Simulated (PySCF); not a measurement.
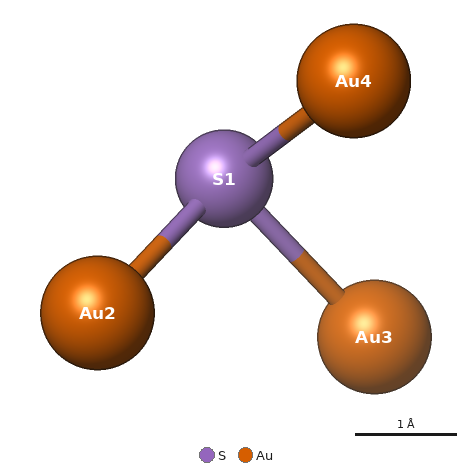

Orthographic view with a scale bar. State: charge +1, singlet. The computed structure is the end point of a PBE0/def2-SVP with core potentials optimisation.

Reconstruct the coordinates (Å) as seen: x to the right, y up, z towards the viewer, origin at the mean of the atomic positions.

```xyz
4
Au3S
S   -0.38   0.49  -0.57
Au  -1.65  -0.85   0.79
Au   1.12  -1.10  -1.27
Au   0.91   1.46   1.05
```

The search tried a few shapes and spins; others may lie lower.

Run time: the run behind this (4 atoms in its input) took 40 s (wall time) on 4 threads (processor not recorded).
